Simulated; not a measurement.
**Run report: C2H7GaO, energy and gradient calculation**

System: C2H7GaO, SMILES C[O][GaH][CH3].
Method: RPA (B3LYP5)/6-31G*, RKS.

The geometry comes from this level: PBE0-D4/def2-TZVP.

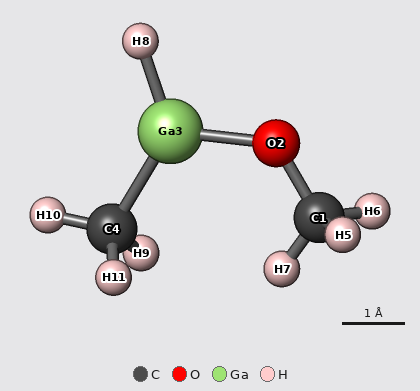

*The structure as given in the input (ball-and-stick view, seen at a tilt; atoms are numbered from 1 in the order of the input). Sticks mark near contacts.*

Bond lengths as drawn: C–Ga 1.96 Å, C–H 1.09 to 1.10 Å, C–O 1.40 Å, Ga–H 1.56 Å and Ga–O 1.79 Å.

### Input
```yaml
crystal:
  periodic: [false, false, false]
  atoms:
    - {symbol: C, position_ang: [-0.791600, 1.602400, 0.445600]}
    - {symbol: O, position_ang: [-0.543500, 0.539300, 1.321100]}
    - {symbol: Ga, position_ang: [0.230400, -1.001400, 0.840100]}
    - {symbol: C, position_ang: [0.760100, -1.200000, -1.038200]}
    - {symbol: H, position_ang: [-0.273700, 2.505300, 0.790600]}
    - {symbol: H, position_ang: [-1.864800, 1.825700, 0.416600]}
    - {symbol: H, position_ang: [-0.465300, 1.405800, -0.585500]}
    - {symbol: H, position_ang: [0.366600, -1.985700, 2.041400]}
    - {symbol: H, position_ang: [-0.112800, -1.118100, -1.690500]}
    - {symbol: H, position_ang: [1.236500, -2.164400, -1.217400]}
    - {symbol: H, position_ang: [1.458000, -0.409100, -1.323800]}
basis:
  gaussian:
    orbitals: 6-31G_st_.json
    fitting: {mean_field: def2-universal-jkfit}
total_charge: 0
hamiltonian:
  xc: {name: B3LYP5}
correlation:
  method: rpa
accuracy: low
output: {forces: true}
```

Command:
```bash
dft run run.yaml --threads 1 --pin off --max-ram 2610MiB --events-out events.jsonl --progress --plain --runs-dir runs
```

### Output
```
Error: forces are implemented only for Hartree–Fock and Kohn–Sham states of molecules, for MP2, coupled cluster and FCI on these and for active spaces without a correction or with SC-NEVPT2: ask for no forces
```

### What the run reported

| quantity | value |
| --- | --- |
| outcome | refused by the program |
| hardware | 1 thread of AMD EPYC (Zen 3), 192 GiB of memory available, shared host |

Some settings of this run were drawn to be unusual or wrong (task set to gradient (from energy)). The program refused the input: “forces are implemented only for Hartree–Fock and Kohn–Sham states of molecules, for MP2, coupled cluster and FCI on these and for active spaces without a correction or with SC-NEVPT2: ask for no forces” The input asks for low accuracy.

Timing: the run behind this (11 atoms in its input) lasted 0.06 s of wall time on one thread of AMD EPYC 7R43 (Zen 3). The machine was shared, and the program was a development build.
